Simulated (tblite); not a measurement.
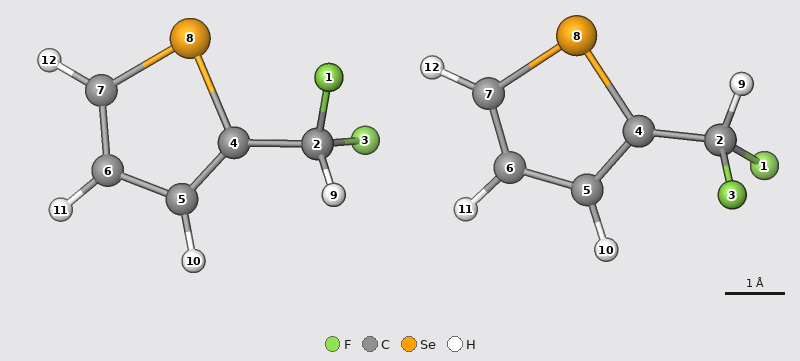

Two geometries of C5H4F2Se (charge +1, multiplicity 2), drawn at one scale. One is the start of a relaxation, the other its converged end. A ball-and-stick model, seen at a tilt.

Theory: tblite, GFN2-xTB geometry optimisation, gas phase. 

> Which geometry has the lower energy?

The left one is the relaxed one. The largest move after the best rigid fit is that of F1, 2.41 Å. By element the largest moves are F 2.41 Å, H 1.91 Å, Se 0.49 Å, C 0.28 Å. Some distances before and after: C7–Se8 1.955 → 1.823 Å, C4–C5 1.443 → 1.341 Å, C6–C7 1.328 → 1.375 Å, C6–H11 1.124 → 1.080 Å. Bond angles that change, for instance: C2–C4–Se8 127.0° → 115.3°, C5–C4–Se8 104.7° → 111.4°, C4–C2–H9 109.3° → 114.9°. Groups turn about C2–C4 by about 150°. The energy falls by 0.684 eV in 125 geometry steps.

The GFN2-xTB geometry optimisation behind this (12 atoms in its input) took 0.77 s of wall time on one thread of Arm Neoverse V1, with a peak memory of 0.18 GiB. The host was shared with other jobs, which can slow a run.
